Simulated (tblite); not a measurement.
Run report: C$_{2}$H$_{7}$P, frequency calculation

- system: C$_{2}$H$_{7}$P (dimethylphosphine), SMILES CPC
- method: GFN1-xTB, R-SCC (tblite 0.8.0)

The geometry was optimised with GFN1-xTB.

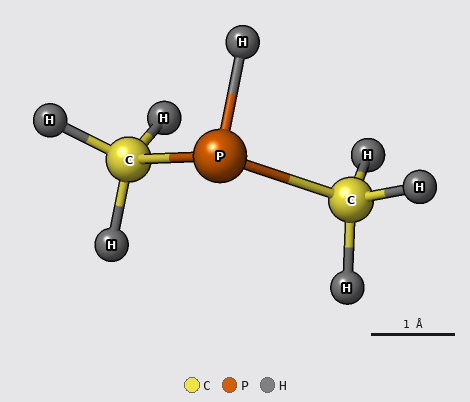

*The structure as given in the input (ball-and-stick view, seen at a tilt).*

Bond lengths as drawn: C–H 1.09 Å, C–P 1.87 Å and H–P 1.41 Å.

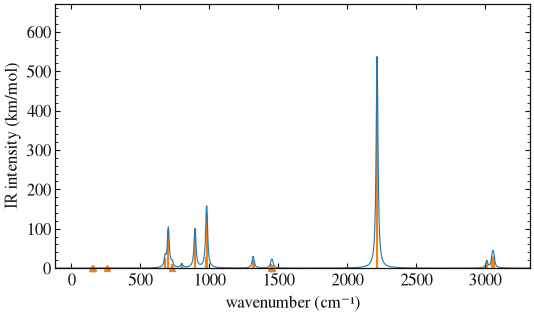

*Harmonic infrared spectrum, unscaled: sticks (degenerate modes added up, dark ones marked on the axis) with a Lorentzian envelope of 16 cm⁻¹ full width, scaled to the tallest stick.*

24 modes from 149 to 3063 cm⁻¹, none imaginary. The strongest line is at 2217 cm⁻¹ (537 km/mol).

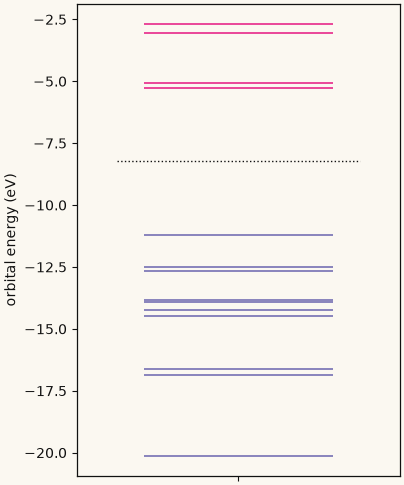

*Orbital energies near the frontier; the dotted line parts filled from empty levels, and levels within 0.02 eV of each other stand side by side.*

Highest filled −11.21 eV, lowest empty −5.26 eV, 5.95 eV apart.

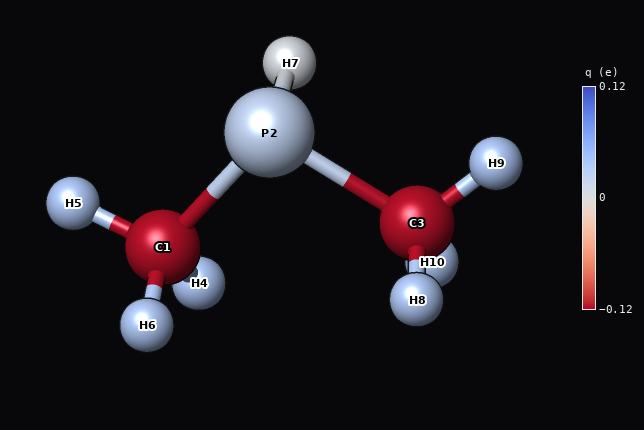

*Mulliken charges, as the colour of each atom (ball-and-stick view, seen at a tilt; atoms are numbered from 1 in the order of the input).*

By element: C −0.12, P +0.02 and H +0.01 to +0.04 e.

The input that produced these results follows, with the program's output.

**The input (xtb_job.py)**
```python
import json
import numpy as np
from tblite.interface import Calculator
from tblite.interface import symbols_to_numbers
from ase.data import atomic_masses

symbols = list(map(str, np.loadtxt("molecule.xyz", skiprows=2, usecols=0, dtype=str, ndmin=1)))
numbers = np.array(symbols_to_numbers(symbols))
positions = np.loadtxt("molecule.xyz", skiprows=2, usecols=(1, 2, 3), ndmin=2) / 0.5291772

calculator = Calculator("GFN1-xTB", numbers, positions, charge=0, uhf=0)
calculator.set("verbosity", 0)
calculator.set("accuracy", 0.01)
sp = calculator.singlepoint()
h = 0.005  # bohr
n = positions.size
H, D = np.zeros((n, n)), np.zeros((n, 3))
for a in range(n):
    g, d = [], []
    for sign in (1, -1):
        x = positions.ravel().copy()
        x[a] += sign * h
        calculator.update(x.reshape(-1, 3))
        y = calculator.singlepoint()
        g.append(y.get('gradient').ravel())
        d.append(y.get('dipole'))
    H[a], D[a] = (g[0] - g[1]) / (2 * h), (d[0] - d[1]) / (2 * h)
mass = np.repeat(atomic_masses[numbers], 3)
H = (H + H.T) / 2 / np.sqrt(np.outer(mass, mass))
# project out translations and rotations
com = positions - atomic_masses[numbers] @ positions / atomic_masses[numbers].sum()
T = [np.tile(v, len(numbers)) for v in np.eye(3)] + [np.cross(com, v).ravel() for v in np.eye(3)]
U, sv, _ = np.linalg.svd((np.array(T) * np.sqrt(mass)).T)
Q = U[:, (sv > 1e-3 * sv.max()).sum():]
w, V = np.linalg.eigh(Q.T @ H @ Q)
freq = np.sign(w) * np.sqrt(np.abs(w)) * 5140.487
inten = (((Q @ V).T / np.sqrt(mass)) @ D) ** 2
inten = inten.sum(axis=1) * 974.88
print(f"E = {sp.get('energy'):.8f} Eh, max gradient {np.abs(sp.get('gradient')).max():.2e} Eh/bohr")
print("mode   frequency/cm^-1   IR/(km/mol)")
for i, (v, s) in enumerate(zip(freq, inten), 1):
    print(f"{i:4d} {v:14.2f} {s:14.3f}")
zpe = freq[freq > 0].sum() / 2 / 219474.63
print(f"imaginary modes: {(freq < -10).sum()}, zero-point energy {zpe:.6f} Eh = {zpe * 27.211386:.4f} eV")
out = {k: np.asarray(sp.get(k)).tolist() for k in ("energy", "gradient", "charges", "dipole", "orbital-energies", "orbital-occupations")}
out.update(symbols=symbols, positions=(positions * 0.529177210903).tolist(), frequencies=freq.tolist(), intensities=inten.tolist(), zpe=zpe)
json.dump(out, open("results.json", "w"))
```

**File molecule.xyz**
```
10
start geometry
C     -0.935184     0.568771    -0.908905
P      0.667444     0.892096    -0.007124
C      0.651392    -0.602169     1.112289
H     -1.025004    -0.457063    -1.269159
H     -1.015337     1.240666    -1.763577
H     -1.776817     0.774895    -0.247189
H      1.476012     0.286155    -0.992851
H     -0.092631    -0.464778     1.897302
H      1.623472    -0.708110     1.594123
H      0.426654    -1.530463     0.585081
```

Launch command:
```bash
python xtb_job.py
```

**Log**
```
E = -10.62760163 Eh, max gradient 1.98e-05 Eh/bohr
mode   frequency/cm^-1   IR/(km/mol)
   1         149.05          0.015
   2         161.16          0.247
   3         255.66          0.048
   4         680.86         25.490
   5         704.00        100.236
   6         731.30         10.532
   7         732.76          1.832
   8         801.11         10.361
   9         897.29        102.184
  10         980.06         28.846
  11         981.89        136.193
  12        1317.06         20.233
  13        1321.83         12.877
  14        1448.95          2.790
  15        1450.80         10.233
  16        1456.34          6.434
  17        1459.05          8.766
  18        2217.45        537.280
  19        3012.33          6.722
  20        3012.68         11.648
  21        3053.71          3.395
  22        3054.14         26.788
  23        3062.62          7.188
  24        3062.79         19.922
imaginary modes: 0, zero-point energy 0.082025 Eh = 2.2320 eV
```

**Summary**

```tsv
quantity	value
outcome	converged
total energy	−10.627602 hartree
basis functions	31
largest force	0.002 eV/Å
HOMO	−11.21 eV
LUMO	−5.26 eV
zero-point energy	0.082025 hartree
dipole moment	1.26 D
wavenumbers, lowest and highest	149 and 3063 cm⁻¹
hardware	1 thread of Arm Neoverse N1, 60 GiB of memory available, shared host
wall time	0.58 s
peak memory	0.069 GiB
```
